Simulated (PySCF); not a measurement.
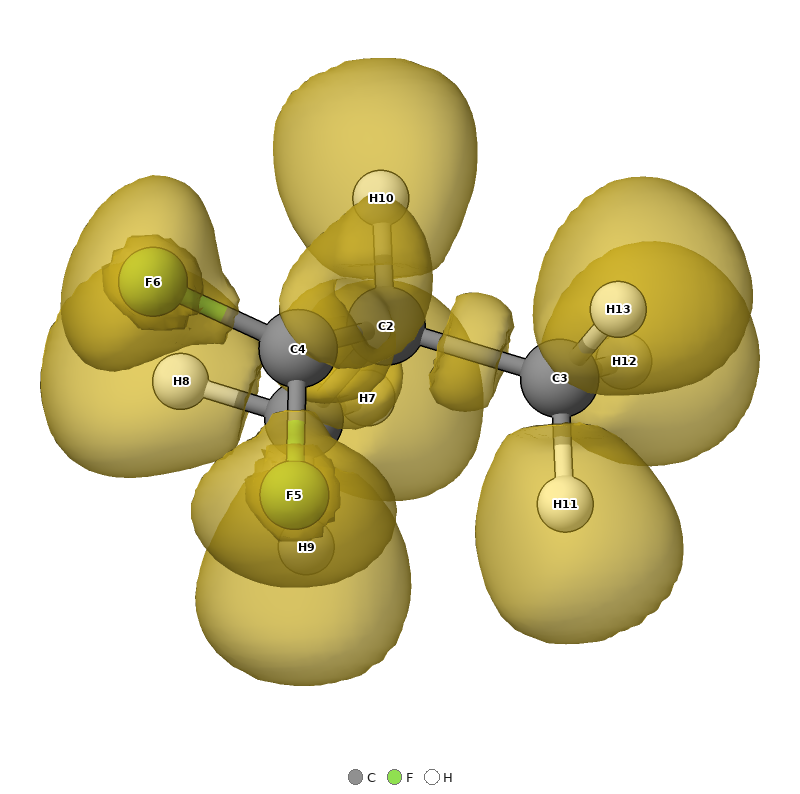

Figure 1: C4H7F2 (SMILES CC(C)[C](F)F) (doublet). Isosurface of the ELF at 0.75 (yellow), seen from one side. Core shells and regions of very low density are left out.

Geometry: GFN2-xTB.

Method: PySCF 2.14.0, density-fitted response routines, UKS B3LYP, pcH-1 on C F H, non-relativistic, mean-field spin-orbit, GIAO.

Input

```
{"job": {"kind": "epr", "basis": "pcH-1"}, "charge": 0, "multiplicity": 2}
C     -1.014432    -0.834301     0.319968
C      0.010968     0.013363    -0.460146
C      1.430560    -0.257899     0.036469
C     -0.306312     1.461138    -0.330898
F     -0.210111     2.034549     0.878756
F     -1.408632     1.923341    -0.944369
H     -0.790789    -1.889517     0.183973
H     -2.022203    -0.640124    -0.039523
H     -0.966560    -0.598226     1.380431
H     -0.065502    -0.232613    -1.524431
H      1.522317     0.021022     1.083576
H      1.662422    -1.314725    -0.062969
H      2.153886     0.314479    -0.538565
```

Command:

```sh
OMP_NUM_THREADS=1 python probes_run.py task.json out
```

Where are the electrons localised?

Answer. The surface consists of two regions between bonded C–C atoms (shared pairs), seven regions around hydrogen nuclei, one region on C in which the atom's valence shell and bonds are merged and two regions on F in which the atom's valence shell and bonds are merged.

Values along some short contacts:
C–F (1.34 Å): the ELF peaks at about 0.85 between the atoms; a shared but strongly polarised pair. C–C (1.49 Å): the ELF peaks at about 0.95 between the atoms: a shared electron pair.

Timing: the PySCF run behind this (13 atoms in its input) took 36 s (wall time) on one thread of Arm Neoverse V1, with a peak memory of 0.86 GiB. The host was shared with other jobs.
